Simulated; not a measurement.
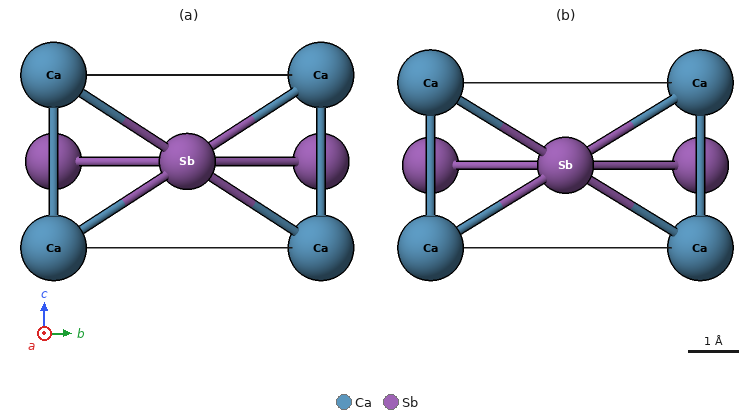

The structure of solid CaSb3 (a generated structure, set up in P6/mmm) (coarse preliminary run) before (left) and after (right) a relaxation, at one scale.

Style: ball-and-stick. Shown: the cell of the calculation, along the a axis.

Computed with DFT PBE, scalar-relativistic, plane waves, PAW.

The input:
```yaml
crystal:
  lattice:
    - [6.2512632546, 0.0, 0.0]
    - [-3.1256316273, 5.4137527843, 0.0]
    - [0.0, 0.0, 3.4994728456]
  atoms:
    - { symbol: Ca, position: [0.0, 0.0, 0.0] }
    - { symbol: Sb, position: [0.5, 0.0, 0.5] }
    - { symbol: Sb, position: [0.0, 0.5, 0.5] }
    - { symbol: Sb, position: [0.5, 0.5, 0.5] }
basis:
  ecutwfc: 420
kpoints:
  mp_grid: { grid: [3, 3, 6] }
hamiltonian:
  xc: pbe
scf:
  occupations: { method: gaussian, width: 0.1 }
  lower_state_search: "off"
output:
  forces: true
  stress: true
  eigenvalues: true
relax:
  adjacent_minimum: "off"
  f_tol: 0.04
  max_steps: 70
  cell: { stress_tol: 0.4 }
```

Command:
```bash
dft run input.yaml --threads 1 --pin off --max-ram 2048MiB --backend cpu --events-out ev --progress --plain --runs-dir out
```

Question: What changed between the two?

Answer: The atoms keep their places relative to the cell (all moves are under 0.005 Å). The drawn cell changes as follows: a = b 6.251 → 6.308 Å (+0.9 %), c 3.499 → 3.344 Å (−4.4 %); the volume changes by −2.7 %. Among the contacts that change: Ca1–Ca1 3.499 → 3.344 Å, Sb2–Sb3 3.126 → 3.154 Å, Ca1–Sb2 3.582 → 3.570 Å. The space group stays P6/mmm (No. 191). The energy falls by 13.7 meV per atom in 2 accepted moves (4 points after the start). All forces vanish by symmetry, so only the cell relaxes. The pressure goes from −0.68 to −0.06 GPa. The line search rejected the trial step at point 2 of the run, counted from 0. The SCF was repeated once at an unchanged geometry on a basis and grid sized afresh for the cell, which shifted the energy by 0.1 meV per atom at most.

Cost: the PBE cell relaxation behind this (4 atoms in its input) took 6.6 s (wall time) on one thread of Intel Xeon 6975P-C (Granite Rapids), with a peak memory of 0.41 GiB. The host was shared, and the program was a development build.
